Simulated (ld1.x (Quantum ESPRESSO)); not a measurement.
# A PAW potential for palladium, from input to tests

Aim: build the potential from the settings below, then test how well it stands in for the atom: other configurations, scattering, ghost states and the plane-wave cutoff that it needs.

Program: ld1.x (Quantum ESPRESSO) 7.5. Reference atom: PBE, scalar-relativistic, spherical and spin-unpolarised. All values are calculated.

## 1. The design

The settings as typed:

```json
{"element": "palladium (Pd, Z = 46)", "type": "PAW", "frozen core": "[Ar] 3d10", "valence charge": "18", "reference configuration": "4s2 4p6 4d10 5s0 5p0", "partial waves": "4s (bound): rcut 1.25, rcutus 1.50 bohr; 5s (bound, empty): rcut 1.25, rcutus 1.50 bohr; 4p (bound): rcut 1.45, rcutus 1.95 bohr; 5p (bound, empty): rcut 1.45, rcutus 1.95 bohr; 4d (bound): rcut 1.10, rcutus 1.45 bohr; 4d channel at 0.25 Ry: rcut 1.10, rcutus 1.45 bohr", "local potential": "all-electron potential smoothed inside 1.45 bohr (lloc = -1)", "core correction": "Bessel-smoothed model core, default radius (core density twice the valence density)", "augmentation charge": "PSQ, inside the norm-conserving radii"}
```

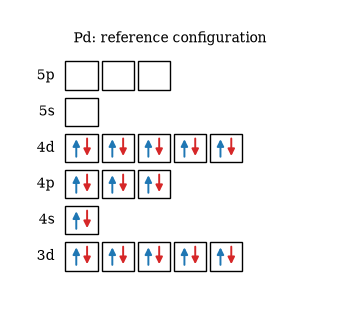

The outer shells as boxes. The arrows follow Hund's rule for the drawing; the calculation itself is spin-unpolarised.

## 2. The generation run

Pd.in

```
 &input
   title='Pd', zed=46., rel=1, dft='PBE', iswitch=3,
   config='[Kr] 4d10 5s0 5p0',
   nld=3, rlderiv=2.15, eminld=-8.0, emaxld=5.0, deld=0.04
 /
 &inputp
   pseudotype=3, lpaw=.true., tm=.true., lloc=-1, rcloc=1.45,
   nlcc=.true., new_core_ps=.true.,
   which_augfun='PSQ', rmatch_augfun_nc=.true.,
   file_pseudopw='Pd.UPF', file_wfcaegen='ae.wfc', file_wfcncgen='nc.wfc', file_beta='beta', file_chi='chi', file_wfcusgen='us.wfc'
 /
6
4S  1  0   2.00   0.00  1.25  1.50  0.0
5S  2  0   0.00   0.00  1.25  1.50  0.0
4P  2  1   6.00   0.00  1.45  1.95  0.0
5P  3  1   0.00   0.00  1.45  1.95  0.0
4D  3  2  10.00   0.00  1.10  1.45  0.0
4D  3  2   0.00   0.25  1.10  1.45  0.0
 &test
   configts(1)='4s2 4p6 4d10 5s0 5p0'
 /
```

Run with:

```sh
$ ld1.x < Pd.in > Pd.out
```

The output, Pd.out (without the banner and most projector matrices):

```text
     Program LD1 v.7.5
     --------------------------- All-electron run ----------------------------

     Pd
     scalar relativistic calculation

     atomic number is 46.00
     dft =PBE   lsd =0 sic =0 latt =0  beta=0.20 tr2=1.0E-14
     Exchange-correlation= PBE
                           (   1   4   3   4   0   0   0)
     mesh =1235 r(mesh) =  99.12271 a.u. xmin = -7.00 dx = 0.01250
     1 Ry =  13.60569312 eV, c = 137.03599908

     n l     nl                  e(Ry)          e(Ha)          e(eV)
     1 0     1S 1( 2.00)     -1776.1962      -888.0981    -24166.3802
     2 0     2S 1( 2.00)      -259.3229      -129.6615     -3528.2678
     2 1     2P 1( 6.00)      -232.4914      -116.2457     -3163.2072
     3 0     3S 1( 2.00)       -46.7496       -23.3748      -636.0611
     3 1     3P 1( 6.00)       -37.9302       -18.9651      -516.0664
     4 0     4S 1( 2.00)        -6.2717        -3.1359       -85.3312
     4 1     4P 1( 6.00)        -3.7630        -1.8815       -51.1986
     3 2     3D 1(10.00)       -23.9242       -11.9621      -325.5048
     4 2     4D 1(10.00)        -0.2975        -0.1487        -4.0476
     5 0     5S 1( 0.00)        -0.2441        -0.1221        -3.3218
     5 1     5P 1( 0.00)        -0.0230        -0.0115        -0.3132

     final scf error:  7.7E-16 reached in  27 iterations

     Etot =  -10091.788518 Ry,   -5045.894259 Ha, -137305.777636 eV

     Ekin =   10467.765978 Ry,    5233.882989 Ha,  142421.211579 eV
     Encl =  -24386.667587 Ry,  -12193.333794 Ha, -331797.515482 eV
     Eh   =    4114.946448 Ry,    2057.473224 Ha,   55986.698584 eV
     Exc  =    -287.833356 Ry,    -143.916678 Ha,   -3916.172318 eV

     normalization and overlap integrals

     s(1S/1S) =  1.000000  <r> =   0.0319  <r2> =    0.0014  r(max) =   0.0207
     s(2S/2S) =  1.000000  <r> =   0.1383  <r2> =    0.0226  r(max) =   0.1175
     s(2P/2P) =  1.000000  <r> =   0.1206  <r2> =    0.0178  r(max) =   0.0938
     s(3S/3S) =  1.000000  <r> =   0.3793  <r2> =    0.1646  r(max) =   0.3401
     s(3P/3P) =  1.000000  <r> =   0.3787  <r2> =    0.1666  r(max) =   0.3358
     s(4S/4S) =  1.000000  <r> =   0.9469  <r2> =    1.0171  r(max) =   0.8469
     s(4P/4P) =  1.000000  <r> =   1.0444  <r2> =    1.2533  r(max) =   0.9129
     s(3D/3D) =  1.000000  <r> =   0.3576  <r2> =    0.1526  r(max) =   0.2819
     s(4D/4D) =  1.000000  <r> =   1.5904  <r2> =    3.2563  r(max) =   1.1012
     s(5S/5S) =  1.000000  <r> =   3.4552  <r2> =   14.0373  r(max) =   2.6748
     s(5P/5P) =  1.000000  <r> =   6.4137  <r2> =   52.0723  r(max) =   4.5216

     ------------------------ End of All-electron run ------------------------

     --------------------- Generating PAW atomic setup --------------------

      Generating local potential from pseudized AE potential:
      Matching radius rcloc =   1.4500

      Local pseudo, rcloc= 1.450 Estimated cut-off energy=    12.17 Ry

      Computing core charge for nlcc:

       r > 0.61 : true rho core
      Core charge pseudized with two Bessel functions
      Integrated core pseudo-charge :  17.07
      Wfc-us  4S rcutus= 1.486  Estimated cut-off energy=    24.70 Ry
      Wfc-us  5S rcutus= 1.486  Estimated cut-off energy=    49.22 Ry
      Wfc-us  4P rcutus= 1.957  Estimated cut-off energy=    22.85 Ry
      Wfc-us  5P rcutus= 1.957  Estimated cut-off energy=    42.74 Ry
      Wfc-us  4D rcutus= 1.450  Estimated cut-off energy=    54.19 Ry
      Wfc-us  4D rcutus= 1.450  Estimated cut-off energy=    55.88 Ry

     Required augmentation: PSQ   radius:    1.950000

     Q pseudized with Bessel functions
     Expected ecutrho=     407.1163 due to l1=  2   l2=  2

     Estimated PAW energy = -511.760546 Ryd

     The PAW screened D coefficients
    11.14501     4.00995     0.00000     0.00000     0.00000     0.00000
     4.00995     1.29950     0.00000     0.00000     0.00000     0.00000
     0.00000     0.00000    -1.61316     0.75168     0.00000     0.00000
     0.00000     0.00000     0.75168     0.26582     0.00000     0.00000
     0.00000     0.00000     0.00000     0.00000    -0.33660    -0.23494
     0.00000     0.00000     0.00000     0.00000    -0.23494    -0.16258

     The PAW descreened D coefficients (US)
    -0.00098    -0.53527     0.00000     0.00000     0.00000     0.00000
    -0.53527    -0.60097     0.00000     0.00000     0.00000     0.00000
     0.00000     0.00000     3.94414    -0.15168     0.00000     0.00000
     0.00000     0.00000    -0.15168    -1.42465     0.00000     0.00000
     0.00000     0.00000     0.00000     0.00000     0.47010     0.50882
     0.00000     0.00000     0.00000     0.00000     0.50882    -1.10043

     ------------------- End of pseudopotential generation -------------------

     [... the all-electron block is printed once more ...]


     Computing logarithmic derivative in   2.14927
     Computing logarithmic derivative in   2.14927
     Computing the partial wave expansion
     R is outside the sphere for l=    0 j= 0.00
     R is outside the sphere for l=    0 j= 0.00
     R is outside the sphere for l=    1 j= 0.00
     R is outside the sphere for l=    1 j= 0.00
     R is outside the sphere for l=    2 j= 0.00
     R is outside the sphere for l=    2 j= 0.00

     ---------------------- Testing the pseudopotential ----------------------

     Pd
     scalar relativistic calculation

     atomic number is 46.00   valence charge is 18.00
     dft = SLA  PW   PBX  PBC   lsd =0 sic =0 latt =0  beta=0.20 tr2=1.0E-14
     mesh =1235 r(mesh) =  99.12271 xmin = -7.00 dx = 0.01250

     n l     nl             e AE (Ry)        e PS (Ry)    De AE-PS (Ry)
     1 0     4S   1( 2.00)       -6.27173       -6.27173        0.00000
     2 1     4P   1( 6.00)       -3.76303       -3.76303        0.00000
     3 2     4D   1(10.00)       -0.29749       -0.29749        0.00000
     2 0     5S   1( 0.00)       -0.24415       -0.24414       -0.00000
     3 1     5P   1( 0.00)       -0.02302       -0.02303        0.00001

     eps = 5.3E-15  iter = 17

     Etot =  -10091.788518 Ry,   -5045.894259 Ha, -137305.777636 eV
     Etotps =  -511.760561 Ry,    -255.880281 Ha,   -6962.857152 eV

     Ekin =     344.627887 Ry,     172.313944 Ha,    4688.901278 eV
     Encl =    -794.695899 Ry,    -397.347949 Ha,  -10812.388526 eV
     Ehrt =     226.140760 Ry,     113.070380 Ha,    3076.801783 eV
     Ecxc =    -287.833310 Ry,    -143.916655 Ha,   -3916.171687 eV
     (Ecc =     -78.883096 Ry,     -39.441548 Ha,   -1073.259190 eV)

     ---------------------- End of pseudopotential test ----------------------
```

Wall time 1.1 s (1 thread of Neoverse-V1, shared host). This counts the later configuration tests of the new file too.

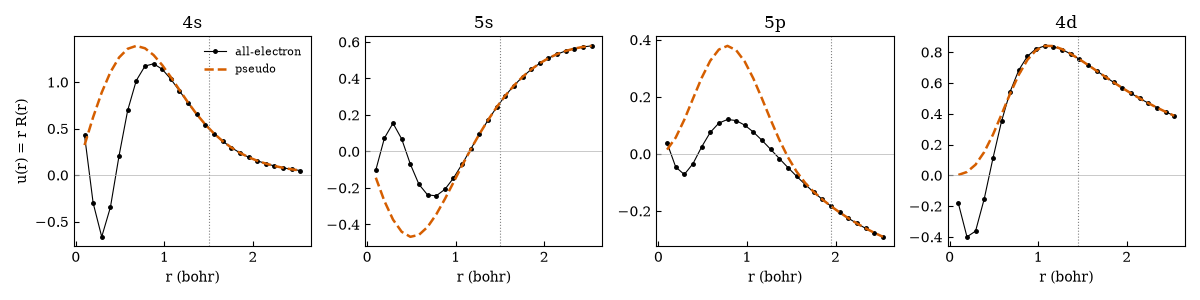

All-electron and pseudo partial waves (4s, 5s, 5p, 4d), with the matching radii dotted. The curves join 26 sampled radii, too few to resolve the innermost nodes.

## 3. Transferability test

Pd.test.in

```
 &input
   title='Pd', zed=46., rel=1, dft='PBE', iswitch=2,
   config='[Kr] 4d10 5s0 5p0'
 /
 &test
   file_pseudo='Pd.UPF', nconf=8,
   configts(1)='4s2 4p6 4d10 5s0 5p0',
   configts(2)='4s2 4p6 4d9 5s0 5p0',
   configts(3)='4s2 4p6 4d8 5s0 5p0',
   configts(4)='4s2 4p6 4d7 5s0 5p0',
   configts(5)='4s1 4p6 4d10 5s0 5p0',
   configts(6)='4s2 4p6 4d9 5s0 5p1',
   configts(7)='4s2 4p6 4d9 5s1 5p0',
   configts(8)='4s2 4p6 4d6 5s0 5p0'
 /
```

Run with:

```sh
$ ld1.x < Pd.test.in > Pd.test.out
```

Pd.test.out, the pseudopotential blocks:

```text
     ---------------------- Testing the pseudopotential ----------------------

     Pd
     scalar relativistic calculation

     atomic number is 46.00   valence charge is 18.00
     dft =SLA  PW   PBX  PBC   lsd =0 sic =0 latt =0  beta=0.20 tr2=1.0E-14
     mesh =1235 r(mesh) =  99.12271 xmin = -7.00 dx = 0.01250

     n l     nl             e AE (Ry)        e PS (Ry)    De AE-PS (Ry)
     1 0     4S   1( 2.00)       -6.27173       -6.27173        0.00000
     2 1     4P   1( 6.00)       -3.76303       -3.76303        0.00000
     3 2     4D   1(10.00)       -0.29749       -0.29749        0.00000
     2 0     5S   1( 0.00)       -0.24415       -0.24414       -0.00000
     3 1     5P   1( 0.00)       -0.02302       -0.02303        0.00001

     eps = 8.2E-15  iter = 17

     Etot =  -10091.788518 Ry,   -5045.894259 Ha, -137305.777636 eV
     Etotps =  -511.760561 Ry,    -255.880281 Ha,   -6962.857149 eV

     Ekin =     344.627893 Ry,     172.313947 Ha,    4688.901358 eV
     Encl =    -794.695904 Ry,    -397.347952 Ha,  -10812.388599 eV
     Ehrt =     226.140760 Ry,     113.070380 Ha,    3076.801781 eV
     Ecxc =    -287.833310 Ry,    -143.916655 Ha,   -3916.171689 eV
     (Ecc =     -78.883096 Ry,     -39.441548 Ha,   -1073.259190 eV)

     ---------------------- End of pseudopotential test ----------------------
```

7 tests gave no usable energy difference (4s2 4p6 4d9 5s0 5p0; 4s2 4p6 4d8 5s0 5p0; 4s2 4p6 4d7 5s0 5p0; 4s1 4p6 4d10 5s0 5p0; others); the test run stopped with "negative rho".

## 4. Scattering by logarithmic derivatives

Taken from the files of the generation run. The phase is arctan(r·u′/u) with u = r·R, unwrapped, with energies in Ry. A pole is an energy at which the radial function vanishes at the test radius. The pseudo phase is shifted by a multiple of π to meet the all-electron one at the reference energy. Levels narrower than the energy grid can be missing from the poles. Left out: p, where the overlap operator is not positive , so their phases aren't trusted. The last column is the largest difference on the grid between −1 and +1 Ry.

| channel | radius (bohr) | reference (Ry) | poles AE | poles PS | window around the reference with phases within 0.05 rad (Ry) | largest difference near zero (rad) |
| --- | --- | --- | --- | --- | --- | --- |
| s | 2.15 | -0.24 | -6.20, 4.84 | -6.20, 4.88 | the whole range | 0.000 |
| d | 2.15 | -0.30 | 0.42 | 0.42 | the whole range | 0.000 |

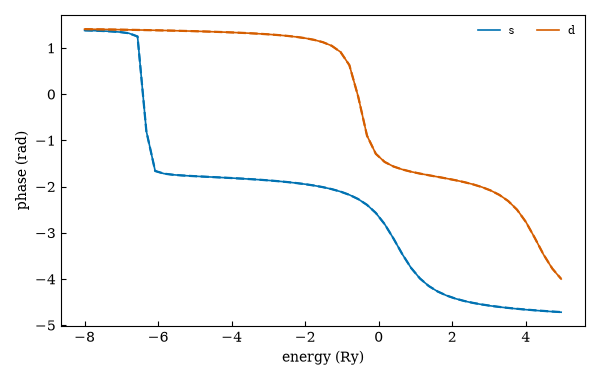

Phases by channel: all-electron solid, pseudo dashed.

## 5. Plane-wave convergence, by spherical Bessel functions

This step uses the generator's waves and projectors in a separate script. Basis: spherical Bessel functions vanishing at 20 bohr, q² up to the cutoff; potential fixed at the reference.

No cutoffs are read. The overlap operator is not positive in p (lowest eigenvalue -0.605), so the test is not defined there. The ghost test is not conclusive.

## 6. Outcome

| quantity | value |
| --- | --- |
| cutoffs | not determined |
| bound ghosts | not determined |
| configuration tests | no usable energy difference |
| largest phase difference near zero energy, channels read | 0.000 rad |
| lowest eigenvalue of the overlap (Bessel basis) | -0.605 (p) |
| density cutoff estimated by the generator | 407 Ry |

The overlap operator is not positive definite in p, so a plane-wave run would break down once the basis is large enough. The test run broke off, so later configurations gave nothing; no test gave an energy difference. No cutoffs are read. Ghosts could not be judged. Near zero energy the phases of the channels with partial waves that could be evaluated agree within 0.001 rad. These are tests on the free atom; a crystal test is still owed.
